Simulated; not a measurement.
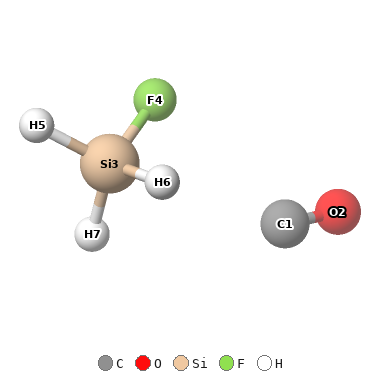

The system is the pair CO···FH₃Si; the picture shows the reference structure. The turn is about an axis along (−0.83, 0.55, 0.01) in the frame of the relaxed pair, normal to the line between the partners. The first coordinate is: distance Si3···C1; the second: turn of C1, O2 about Si3. The grid has 9 × 9 points. Energies: kcal/mol, counted from the two partners far apart, frozen as in the relaxed pair, each in its own basis (no counterpoise correction). Theory: RKS wB97M-V/def2-SVPD.

Its coordinates:

```yaml
atoms:
  - { symbol: C, position_ang: [-0.3501, -0.4964, -2.2243] }
  - { symbol: O, position_ang: [-0.1692, -0.2082, -3.3007] }
  - { symbol: Si, position_ang: [0.0758, 0.0981, 1.1384] }
  - { symbol: F, position_ang: [0.7797, 1.1762, 0.1093] }
  - { symbol: H, position_ang: [0.3876, 0.5499, 2.5134] }
  - { symbol: H, position_ang: [0.6583, -1.2349, 0.8725] }
  - { symbol: H, position_ang: [-1.3820, 0.1153, 0.8914] }
```

Range: distance Si3···C1 from 2.891 to 5.491 Å; turn of C1, O2 about Si3 from −90.0 to 90.0°.

**What will the energy surface look like?**

The lowest grid point is at distance Si3···C1 = 3.549 Å, turn of C1, O2 about Si3 = 0.0°, −1.7 kcal/mol from the two partners far apart, frozen as in the relaxed pair, each in its own basis (no counterpoise correction). The energy also falls towards the edge at distance Si3···C1 = 3.549 Å, turn of C1, O2 about Si3 = 90.0° (0.39 kcal/mol above the lowest), where a further well may lie outside the range. The highest grid point, distance Si3···C1 = 2.891 Å, turn of C1, O2 about Si3 = −67.5°, lies 196.3 kcal/mol above the lowest. Round the minimum the valley is somewhat tilted: raising distance Si3···C1 shifts the best value of turn of C1, O2 about Si3 downwards (coupling k₁₂/√(k₁₁k₂₂) about 0.3).

| turn of C1, O2 about Si3 ↓, distance Si3···C1 → | 2.891 | 3.032 | 3.264 | 3.549 | 3.876 | 4.237 | 4.629 | 5.047 | 5.491 |
| --- | --- | --- | --- | --- | --- | --- | --- | --- | --- |
| 90.0 | 1.3 | 0.1 | −1.0 | −1.3 | −1.2 | −0.9 | −0.6 | −0.4 | −0.2 |
| 67.5 | 6.4 | 3.6 | 1.0 | −0.4 | −0.8 | −0.7 | −0.5 | −0.3 | −0.2 |
| 45.0 | 7.4 | 4.3 | 1.3 | −0.2 | −0.7 | −0.7 | −0.5 | −0.3 | −0.2 |
| 22.5 | 3.3 | 1.4 | −0.3 | −1.0 | −1.0 | −0.8 | −0.6 | −0.4 | −0.3 |
| 0.0 | 0.4 | −0.8 | −1.6 | −1.7 | −1.4 | −1.0 | −0.7 | −0.5 | −0.3 |
| −22.5 | 15.6 | 10.0 | 4.1 | 0.7 | −0.6 | −0.8 | −0.6 | −0.4 | −0.3 |
| −45.0 | 96.2 | 72.5 | 40.4 | 16.8 | 5.1 | 0.9 | −0.1 | −0.2 | −0.2 |
| −67.5 | 194.6 | 148.8 | 82.7 | 33.9 | 10.8 | 2.6 | 0.4 | 0.0 | 0.0 |
| −90.0 | 108.7 | 74.2 | 37.2 | 14.8 | 4.7 | 1.1 | 0.2 | 0.0 | 0.0 |

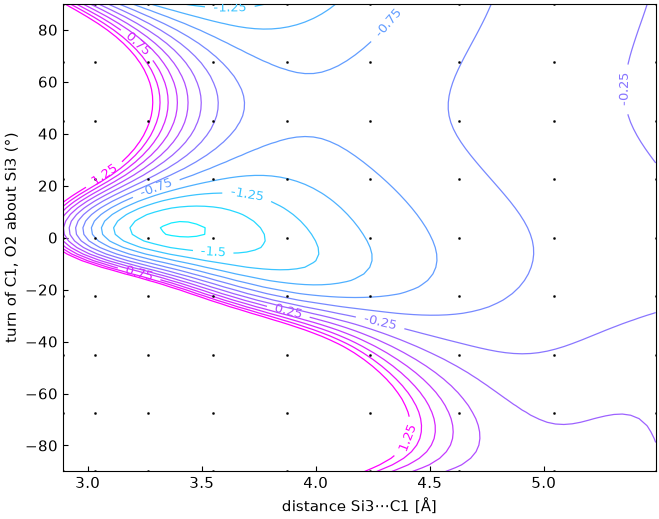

The picture shows contour lines labelled in kcal/mol (none above 1.25), dots at the grid points. Between grid points the surface is interpolated.

Each point was launched as `dft run input.yaml --threads 1 --pin off --max-ram 2560MiB --backend cpu --events-out ev --progress --plain --runs-dir out`. The whole map (81 points run) took 9.9 min on 1 thread of Intel(R) Xeon(R) 6975P-C (Granite Rapids), with other jobs on the host.
